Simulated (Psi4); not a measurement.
# Run report: C$_{2}$HN, geometry relaxation

The run: geometry relaxation of C$_{2}$HN, multiplicity 3, SMILES C#C[N]. Method and program: CAM-B3LYP/6-31G*, UKS (Psi4 1.11).

The geometry comes from this level: GFN2-xTB (4 decimals).

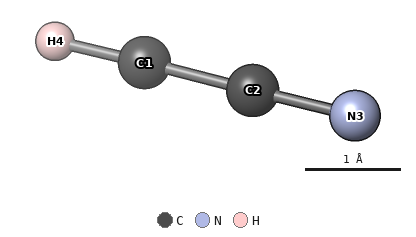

Figure 1. The starting structure (ball-and-stick view, seen at a tilt; atoms are numbered from 1 in the order of the input).

**Input file (run_ase.py)**
```python
import numpy as np
from ase.calculators.psi4 import Psi4
from ase.io import read
from ase.optimize import LBFGS

mol = read('c2hn.sdf')
calc = Psi4(atoms=mol, method='cam-b3lyp', basis='6-31G*', memory='1600MB', num_threads=1, charge=0, multiplicity=3, label='psi4-calc', reference='uks')
mol.calc = calc

opt = LBFGS(mol)
done = opt.run(fmax=0.01, steps=40)
print('converged:', done)
for s, p in zip(mol.symbols, mol.positions):
    print(f'{s:2s} {p[0]:12.6f} {p[1]:12.6f} {p[2]:12.6f}')
```

**File c2hn.sdf**
```

     RDKit          3D

  4  3  0  0  0  0  0  0  0  0999 V2000
   -0.3955    0.4756   -0.2642 C   0  0  0  0  0  2  0  0  0  0  0  0
    0.3561   -0.4196    0.2359 C   0  0  0  0  0  2  0  0  0  0  0  0
    1.0731   -1.2601    0.6994 N   0  0  0  0  0  1  0  0  0  0  0  0
   -1.0336    1.2041   -0.6711 H   0  0  0  0  0  0  0  0  0  0  0  0
  2  1  1  0
  3  2  1  0
  4  1  1  0
M  RAD  3   1   3   2   3   3   3
M  END
$$$$
```

Machine: 1 thread of Intel Xeon (Sapphire Rapids), 64 GiB of memory available, shared host.

Command:
```bash
python run_ase.py
```

**Output**
```
gradient() will perform analytic gradient computation.

   => Loading Basis Set <=

    Name: 6-31G*
    Role: ORBITAL
    Keyword: BASIS

         ---------------------------------------------------------
                                   SCF
                              UKS Reference
                        1 Threads,   1525 MiB Core
         ---------------------------------------------------------

  ==> Geometry <==

    Molecular point group: c1
    Full point group: C1

    Geometry (in Angstrom), charge = 0, multiplicity = 3:

       Center              X                  Y                   Z               Mass
    ------------   -----------------  -----------------  -----------------  -----------------
         C           -0.750261082162     0.890839273636    -0.494481635562    12.000000000000
         C            0.013182689549    -0.017620667210     0.009246148916    12.000000000000
         N            0.732430626823    -0.865569854371     0.481152483457    14.003074004430
         H           -1.400381528560     1.629266387666    -0.907685326581     1.007825032230

  Running in c1 symmetry.

  Rotational constants: A =  42186.52589  B =      0.36690  C =      0.36690 [cm^-1]
  Rotational constants: A = 1264720229.20862  B =  10999.52103  C =  10999.42614 [MHz]
  Nuclear repulsion =   47.440702107231409

  Charge       = 0
  Multiplicity = 3
  Electrons    = 20
  Nalpha       = 11
  Nbeta        = 9

  ==> Algorithm <==

  SCF Algorithm Type is DF.
  DIIS enabled.
  MOM disabled.
  Fractional occupation disabled.
  Guess Type is SAD.
  Energy threshold   = 1.00e-08
  Density threshold  = 1.00e-08
  Integral threshold = 1.00e-12

  ==> Primary Basis <==

  Basis Set: 6-31G*
    Blend: 6-31G*
    Number of shells: 20
    Number of basis functions: 47
    Number of Cartesian functions: 47
    Spherical Harmonics?: false
    Max angular momentum: 2

  ==> DFT Potential <==

   => LibXC <=

    Version 7.1.2

   => Composite Functional: CAM-B3LYP <=

    CAM-B3LYP Hyb-GGA Exchange-Correlation Functional

    Deriv               =              1
    GGA                 =           TRUE
    Meta                =          FALSE

    Exchange Hybrid     =           TRUE
    MP2 Hybrid          =          FALSE

   => Exchange Functionals <=

    0.3500         Becke 88 [omega = 0.3300]
    0.4600   Short-range recipe for B88 functional - erf [omega = 0.3300]

   => Exact (HF) Exchange <=

    0.4600            HF,LR [omega = 0.3300]
    0.1900               HF

   => Correlation Functionals <=

    0.1900   Vosko, Wilk & Nusair (VWN5)
    0.8100   Lee, Yang & Parr

   => LibXC Density Thresholds  <==

    XC_HYB_GGA_XC_CAM_B3LYP:  1.00E-14

   => Molecular Quadrature <=

    Radial Scheme          =       TREUTLER
    Pruning Scheme         =           NONE
    Nuclear Scheme         =       TREUTLER

    Blocking Scheme        =         OCTREE
    BS radius alpha        =              1
    Pruning alpha          =              1
    Radial Points          =             75
    Spherical Points       =            302
    Total Points           =          85268
    Total Blocks           =            700
    Max Points             =            256
    Max Functions          =             47
    Weights Tolerance      =       1.00E-15

   => Loading Basis Set <=

    Name: (6-31G* AUX)
    Role: JKFIT
    Keyword: DF_BASIS_SCF

  ==> Integral Setup <==

  DFHelper Memory: AOs need 0.014 GiB; user supplied 1.013 GiB.
  SCF_SUBTYPE=INCORE selected. In-core MEM_DF algorithm will be used.
  Using in-core AOs.

  ==> MemDFJK: Density-Fitted J/K Matrices <==

    J tasked:                   Yes
    K tasked:                   Yes
    wK tasked:                  Yes
    Omega:                3.300E-01
    Memory [MiB]:              1036
    Algorithm:                 Core
    Schwarz Cutoff:           1E-12
    Mask sparsity (%):       0.0905
    Fitting Condition:        1E-10

   => Auxiliary Basis Set <=

  Basis Set: (6-31G* AUX)
    Blend: CC-PVDZ-JKFIT
    Number of shells: 81
    Number of basis functions: 268
    Number of Cartesian functions: 268
    Spherical Harmonics?: false
    Max angular momentum: 3

  Cached 100.0% of DFT collocation blocks in 0.105 [GiB].

  Minimum eigenvalue in the overlap matrix is 6.9608341366E-04.
  Reciprocal condition number of the overlap matrix is 1.1541015707E-04.
    Using symmetric orthogonalization.

  ==> Pre-Iterations <==

  SCF Guess: Superposition of Atomic Densities via on-the-fly atomic UHF (no occupation information).

   -------------------------
    Irrep   Nso     Nmo
   -------------------------
     A         47      47
   -------------------------
    Total      47      47
   -------------------------

  ==> Iterations <==

                           Total Energy        Delta E     RMS |[F,P]|

   @DF-UKS iter SAD:  -130.55233429108685   -1.30552e+02   0.00000e+00
   @DF-UKS iter   1:  -131.24781017569546   -6.95476e-01   8.79432e-03 DIIS/ADIIS
   @DF-UKS iter   2:  -131.17288186096485    7.49283e-02   1.23890e-02 DIIS/ADIIS
   @DF-UKS iter   3:  -131.33884222333816   -1.65960e-01   2.37298e-03 DIIS/ADIIS
   @DF-UKS iter   4:  -131.34625586044297   -7.41364e-03   7.04676e-04 DIIS/ADIIS
   @DF-UKS iter   5:  -131.34772086906119   -1.46501e-03   2.97776e-04 DIIS/ADIIS
   @DF-UKS iter   6:  -131.34795386773908   -2.32999e-04   1.36025e-04 DIIS/ADIIS
   @DF-UKS iter   7:  -131.34801284931132   -5.89816e-05   2.17405e-05 DIIS
   @DF-UKS iter   8:  -131.34801608430524   -3.23499e-06   1.20057e-05 DIIS
   @DF-UKS iter   9:  -131.34801724205457   -1.15775e-06   4.62219e-06 DIIS
   @DF-UKS iter  10:  -131.34801735832534   -1.16271e-07   5.84176e-07 DIIS
   @DF-UKS iter  11:  -131.34801736011346   -1.78812e-09   7.19902e-08 DIIS
   @DF-UKS iter  12:  -131.34801736012881   -1.53477e-11   1.17901e-08 DIIS
   @DF-UKS iter  13:  -131.34801736012935   -5.40012e-13   4.80564e-09 DIIS
  Energy and wave function converged.

  ==> Post-Iterations <==

   Electrons on quadrature grid:
      Nalpha   =   11.0000001981 ; deviation = 1.981e-07
      Nbeta    =    9.0000002366 ; deviation = 2.366e-07
      Ntotal   =   20.0000004347 ; deviation = 4.347e-07

   @Spin Contamination Metric:   7.882308899E-02
   @S^2 Expected:                2.000000000E+00
   @S^2 Observed:                2.078823089E+00
   @S   Expected:                1.000000000E+00
   @S   Observed:                1.000000000E+00

    Orbital Energies [Eh]
    ---------------------

    Alpha Occupied:

       1A    -14.452581     2A    -10.344581     3A    -10.322415
       4A     -1.014881     5A     -0.861854     6A     -0.646489
       7A     -0.476921     8A     -0.476916     9A     -0.471978
      10A     -0.332608    11A     -0.332585

    Alpha Virtual:

      12A      0.123201    13A      0.132275    14A      0.132772
      15A      0.286731    16A      0.398357    17A      0.546101
      18A      0.546105    19A      0.602358    20A      0.665851
      21A      0.665935    22A      0.694043    23A      0.805907
      24A      0.850979    25A      0.851177    26A      1.009491
      27A      1.146575    28A      1.414739    29A      1.424245
      30A      1.436306    31A      1.510449    32A      1.510449
      33A      1.682681    34A      1.716723    35A      1.716724
      36A      2.038119    37A      2.038193    38A      2.040362
      39A      2.040431    40A      2.505895    41A      2.804276
      42A      2.876635    43A      2.877171    44A      3.377356
      45A      4.115129    46A      4.121382    47A      4.745499

    Beta Occupied:

       1A    -14.431795     2A    -10.330417     3A    -10.322865
       4A     -0.980249     5A     -0.805395     6A     -0.628272
       7A     -0.440051     8A     -0.424106     9A     -0.424104

    Beta Virtual:

      10A     -0.067448    11A     -0.067431    12A      0.142532
      13A      0.177353    14A      0.177425    15A      0.293457
      16A      0.414551    17A      0.578176    18A      0.578193
      19A      0.618531    20A      0.686929    21A      0.687064
      22A      0.705309    23A      0.828053    24A      0.887154
      25A      0.887273    26A      1.015127    27A      1.166041
      28A      1.434067    29A      1.455043    30A      1.460262
      31A      1.536117    32A      1.536117    33A      1.700571
      34A      1.809083    35A      1.809083    36A      2.071224
      37A      2.071224    38A      2.081705    39A      2.081843
      40A      2.535057    41A      2.830846    42A      2.895253
      43A      2.895804    44A      3.381750    45A      4.147294
      46A      4.164386    47A      4.747876

    Final Occupation by Irrep:
              A
    DOCC [     9 ]
    SOCC [     2 ]
    NA   [    11 ]
    NB   [     9 ]

  @DF-UKS Final Energy:  -131.34801736012935

   => Energetics <=

    Nuclear Repulsion Energy =             47.4407021072314095
    One-Electron Energy =                -270.1008478480811164
    Two-Electron Energy =                 104.3934424241585361
    DFT Exchange-Correlation Energy =     -13.0813140434381641
    Empirical Dispersion Energy =           0.0000000000000000
    VV10 Nonlocal Energy =                  0.0000000000000000
    Total Energy =                       -131.3480173601293473

  UHF NO Occupations:
  HONO-2 :    9  A 1.9818558
  HONO-1 :   10  A 1.0000000
  HONO-0 :   11  A 1.0000000
  LUNO+0 :   12  A 0.0181442
  LUNO+1 :   13  A 0.0181389
  LUNO+2 :   14  A 0.0024137
  LUNO+3 :   15  A 0.0006012

Computation Completed

Properties will be evaluated at   0.000000,   0.000000,   0.000000 [a0]

Properties computed using the SCF density matrix

 Multipole Moments:

 ------------------------------------------------------------------------------------
     Multipole            Electronic (a.u.)      Nuclear  (a.u.)        Total (a.u.)
 ------------------------------------------------------------------------------------

 L = 1.  Multiply by 2.5417464519 to convert [e a0] to [Debye]
 Dipole X            :          0.5338079           -1.3149423           -0.7811344
 Dipole Y            :         -0.6199119            1.5299016            0.9099897
 Dipole Z            :          0.3451501           -0.8523248           -0.5071747
 Magnitude           :                                                    1.3021053

 ------------------------------------------------------------------------------------

	total time  =          4 seconds =       0.07 minutes

         ------------------------------------------------------------
                                   SCF GRAD
         ------------------------------------------------------------

  ==> Geometry <==

    Molecular point group: c1
    Full point group: C1

    Geometry (in Angstrom), charge = 0, multiplicity = 3:

       Center              X                  Y                   Z               Mass
    ------------   -----------------  -----------------  -----------------  -----------------
         C           -0.750261082162     0.890839273636    -0.494481635562    12.000000000000
         C            0.013182689549    -0.017620667210     0.009246148916    12.000000000000
         N            0.732430626823    -0.865569854371     0.481152483457    14.003074004430
         H           -1.400381528560     1.629266387666    -0.907685326581     1.007825032230

  Nuclear repulsion =   47.440702107231409

  ==> Basis Set <==

  Basis Set: 6-31G*
    Blend: 6-31G*
    Number of shells: 20
    Number of basis functions: 47
    Number of Cartesian functions: 47
    Spherical Harmonics?: false
    Max angular momentum: 2

  ==> DFJKGrad: Density-Fitted SCF Gradients <==

    Gradient:                    1
    J tasked:                  Yes
    K tasked:                  Yes
    wK tasked:                 Yes
    Omega:               3.300E-01
    Integrals threads:           1
    Memory [MiB]:             1144
    Schwarz Cutoff:          1E-12
    Fitting Condition:       1E-10

   => Auxiliary Basis Set <=

  Basis Set: (6-31G* AUX)
    Blend: CC-PVDZ-JKFIT
    Number of shells: 81
    Number of basis functions: 268
    Number of Cartesian functions: 268
    Spherical Harmonics?: false
    Max angular momentum: 3

  ==> DFT Potential <==

   => LibXC <=

    Version 7.1.2

   => Composite Functional: CAM-B3LYP <=

    CAM-B3LYP Hyb-GGA Exchange-Correlation Functional

    Deriv               =              1
    GGA                 =           TRUE
    Meta                =          FALSE

    Exchange Hybrid     =           TRUE
    MP2 Hybrid          =          FALSE

   => Exchange Functionals <=

    0.3500         Becke 88 [omega = 0.3300]
    0.4600   Short-range recipe for B88 functional - erf [omega = 0.3300]

   => Exact (HF) Exchange <=

    0.4600            HF,LR [omega = 0.3300]
    0.1900               HF

   => Correlation Functionals <=

    0.1900   Vosko, Wilk & Nusair (VWN5)
    0.8100   Lee, Yang & Parr

   => LibXC Density Thresholds  <==

    XC_HYB_GGA_XC_CAM_B3LYP:  1.00E-14

   => Molecular Quadrature <=

    Radial Scheme          =       TREUTLER
    Pruning Scheme         =           NONE
    Nuclear Scheme         =       TREUTLER

    Blocking Scheme        =         OCTREE
    BS radius alpha        =              1
    Pruning alpha          =              1
    Radial Points          =             75
    Spherical Points       =            302
    Total Points           =          85268
    Total Blocks           =            700
    Max Points             =            256
    Max Functions          =             47
    Weights Tolerance      =       1.00E-15

  -Total Gradient:
     Atom            X                  Y                   Z
    ------   -----------------  -----------------  -----------------
       1       -0.000099209684    -0.000113790502     0.000057351467
       2        0.000015785587     0.000031998742    -0.000070835447
       3        0.000018276326     0.000014223706     0.000028929895
       4        0.000063950410     0.000068783547    -0.000016148219

	total time  =          0 seconds =       0.00 minutes
```

**Standard output**
```
Step     Time          Energy          fmax
LBFGS:    0 18:35:34    -3574.138975        1.148112
LBFGS:    1 18:35:38    -3574.155171        0.640411
LBFGS:    2 18:35:42    -3574.161557        0.019981
LBFGS:    3 18:35:46    -3574.161568        0.017515
LBFGS:    4 18:35:49    -3574.161597        0.018555
LBFGS:    5 18:35:53    -3574.161601        0.012206
LBFGS:    6 18:35:57    -3574.161604        0.008304
converged: True
C     -0.398975     0.481607    -0.266538
C      0.364468    -0.426853     0.237190
N      1.083716    -1.274802     0.709096
H     -1.049096     1.220034    -0.679741
```

**Trajectory as extended XYZ (Å, eV, eV/Å), 7 frames, from step=0 to step=6**
```
4
Properties=species:S:1:pos:R:3:forces:R:3 step=0 energy=-3574.13900
C    -0.3955    0.4756   -0.2642   -0.3431   0.4253  -0.2303
C     0.3561   -0.4196    0.2359    0.0945  -0.1001   0.0398
N     1.0731   -1.2601    0.6994    0.6758  -0.8075   0.4576
H    -1.0336    1.2041   -0.6711   -0.4272   0.4823  -0.2671
4
Properties=species:S:1:pos:R:3:forces:R:3 step=1 energy=-3574.15520
C    -0.4026    0.4842   -0.2689    0.1953  -0.2137   0.1255
C     0.3552   -0.4185    0.2351    0.3182  -0.3568   0.1798
N     1.0805   -1.2691    0.7045   -0.1203   0.1282  -0.0603
H    -1.0419    1.2135   -0.6763   -0.3931   0.4422  -0.2450
4
Properties=species:S:1:pos:R:3:forces:R:3 step=2 energy=-3574.16159
C    -0.4042    0.4863   -0.2699    0.0005   0.0050   0.0024
C     0.3581   -0.4217    0.2364    0.0104   0.0026  -0.0168
N     1.0802   -1.2691    0.7047   -0.0047  -0.0060   0.0120
H    -1.0529    1.2259   -0.6831   -0.0062  -0.0016   0.0025
4
Properties=species:S:1:pos:R:3:forces:R:3 step=3 energy=-3574.16160
C    -0.4042    0.4863   -0.2699    0.0012   0.0046   0.0021
C     0.3582   -0.4217    0.2362    0.0111   0.0001  -0.0136
N     1.0801   -1.2692    0.7049   -0.0079  -0.0012   0.0082
H    -1.0531    1.2259   -0.6831   -0.0043  -0.0036   0.0033
4
Properties=species:S:1:pos:R:3:forces:R:3 step=4 energy=-3574.16163
C    -0.4042    0.4868   -0.2696    0.0157  -0.0081   0.0056
C     0.3593   -0.4217    0.2347   -0.0047   0.0062  -0.0040
N     1.0792   -1.2695    0.7059   -0.0076   0.0054  -0.0030
H    -1.0539    1.2257   -0.6829   -0.0034  -0.0036   0.0014
4
Properties=species:S:1:pos:R:3:forces:R:3 step=5 energy=-3574.16163
C    -0.4040    0.4868   -0.2695    0.0012   0.0100  -0.0052
C     0.3595   -0.4216    0.2343    0.0053  -0.0084   0.0070
N     1.0789   -1.2696    0.7061   -0.0063   0.0054  -0.0047
H    -1.0540    1.2254   -0.6827   -0.0001  -0.0071   0.0029
4
Properties=species:S:1:pos:R:3:forces:R:3 step=6 energy=-3574.16163
C    -0.4039    0.4868   -0.2695    0.0051   0.0058  -0.0030
C     0.3595   -0.4216    0.2342   -0.0008  -0.0016   0.0037
N     1.0788   -1.2696    0.7061   -0.0009  -0.0007  -0.0015
H    -1.0540    1.2253   -0.6826   -0.0033  -0.0035   0.0008
```

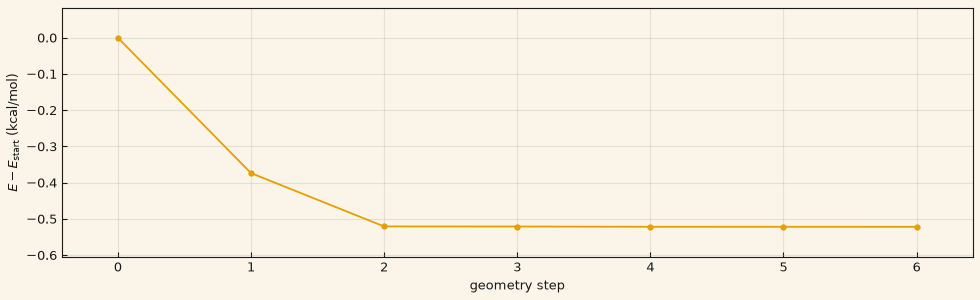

Figure 2. Progress of the relaxation, step by step (steps are counted from 0).

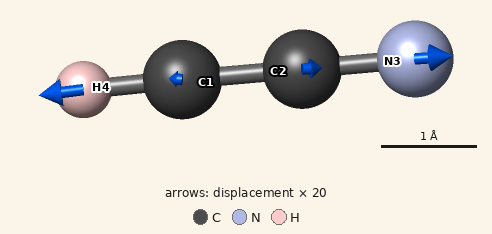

Figure 3. The starting structure with the displacements as blue arrows, magnified 20 times (ball-and-stick view, seen at a tilt). The two geometries are laid on each other by the best rigid fit. The atom that moves furthest after the best rigid fit is H4 (0.024 Å). Largest moves by element: H 0.024 Å, N 0.021 Å, C 0.011 Å. Among the contacts that change: C1–C2 1.271 → 1.289 Å, C1–H4 1.050 → 1.067 Å, C2–N3 1.198 → 1.208 Å. The energy falls by 0.52 kcal/mol in 6 geometry steps. Largest force component: 0.81 eV/Å at the start, 0.0058 eV/Å at the end. (Atoms are counted from 1 in the order of the input.)

**Key numbers**

- outcome: converged
- total energy: −131.348017 hartree
- basis functions: 47
- ⟨S²⟩: 2.079
- dipole moment: 3.31 D
- wall time: 29 s
- peak memory: 0.4 GiB
